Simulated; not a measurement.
# The potential across C/Ag(111)

A slab of C/Ag(111) between vacuum on both sides (PBE, 6 × 6 k-points in the plane). The curve is the electrostatic potential energy of an electron, averaged over planes parallel to the surface; zero is the Fermi level.

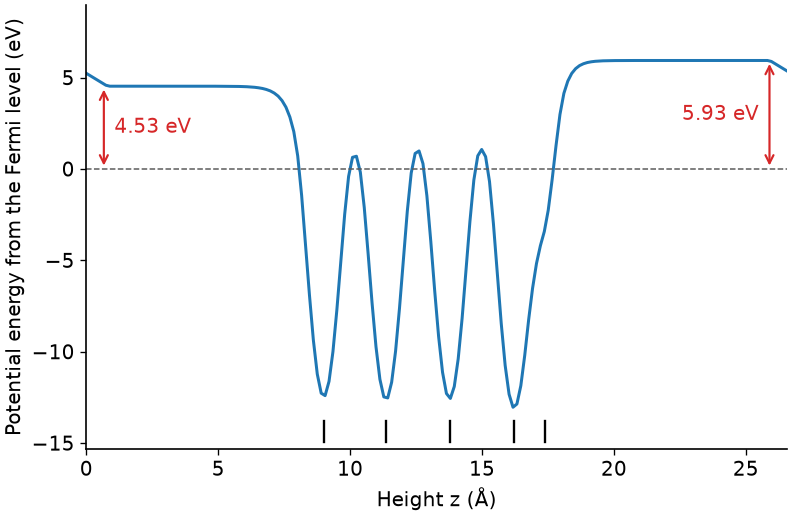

Away from the slab the potential is flat, and its height above the Fermi level is the work function: 5.93 eV on the upper face and 4.53 eV on the lower one. The difference of 1.40 eV is the step that the slab's dipole makes between its two sides. The kink at the cell's edge is the counter-step of the dipole correction. The ticks at the foot mark the five atomic layers, the adsorbate among them, 8.4 Å from the first to the last. There is one C atom to 14.5 Å² of surface. C sits on the upper face alone, in fcc hollows; whether it would rather sit elsewhere isn't told here. The lower face is bare. Near the atoms the curve depends on how their cores are smoothed; only its flat parts count here. With so few layers the work function can still change by about a tenth of an eV as the slab grows.

Unless a measurement is named, the values are calculated.

The run (relaxation of atoms and DOS, PBE, Ag8C, 18 atoms, k-mesh 6×6×1, cutoff 420 eV) took 4.4 min on 4 threads of Arm Neoverse V2, shared host.
